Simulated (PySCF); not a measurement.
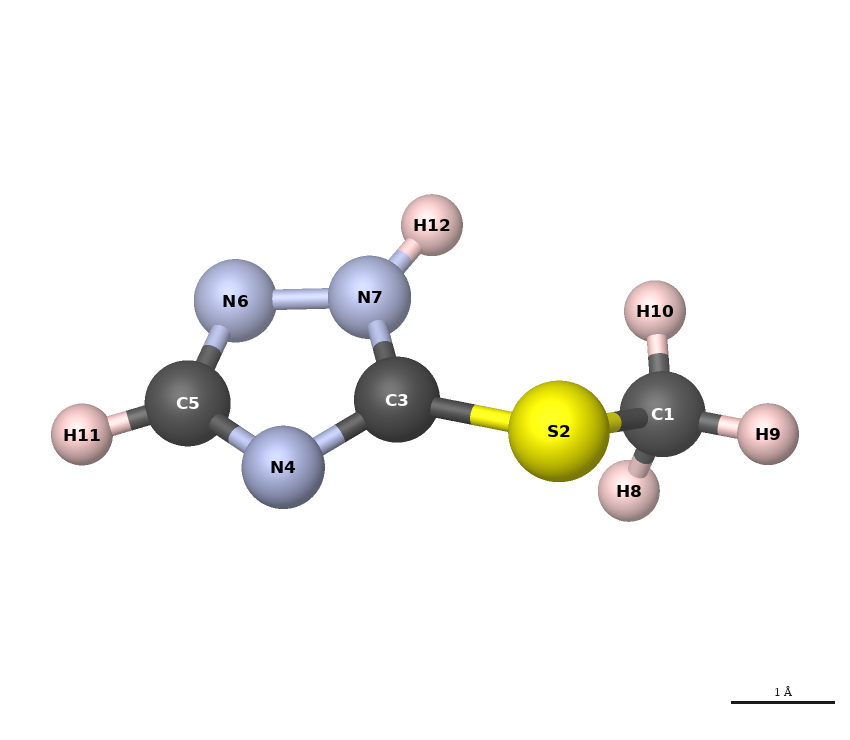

Geometry: an image of a reaction path computed with GFN2-xTB, not a minimum.

Give the bond lengths.

```json
{"bond": "C1–S2", "length (Å)": "1.828", "order": "single"}
{"bond": "C1–H8", "length (Å)": "1.086", "order": "single"}
{"bond": "C1–H9", "length (Å)": "1.085", "order": "single"}
{"bond": "C1–H10", "length (Å)": "1.086", "order": "single"}
{"bond": "S2–C3", "length (Å)": "1.738", "order": "single"}
{"bond": "C3–N4", "length (Å)": "1.313", "order": "aromatic"}
{"bond": "C3–N7", "length (Å)": "1.356", "order": "aromatic"}
{"bond": "N4–C5", "length (Å)": "1.347", "order": "aromatic"}
{"bond": "C5–N6", "length (Å)": "1.310", "order": "aromatic"}
{"bond": "C5–H11", "length (Å)": "1.070", "order": "single"}
{"bond": "N6–N7", "length (Å)": "1.340", "order": "aromatic"}
{"bond": "N7–H12", "length (Å)": "1.008", "order": "single"}
```

Timing: the PBE0/pcSseg-1 NMR shielding run behind this (12 atoms in its input) took 42 s on one thread (processor not recorded).
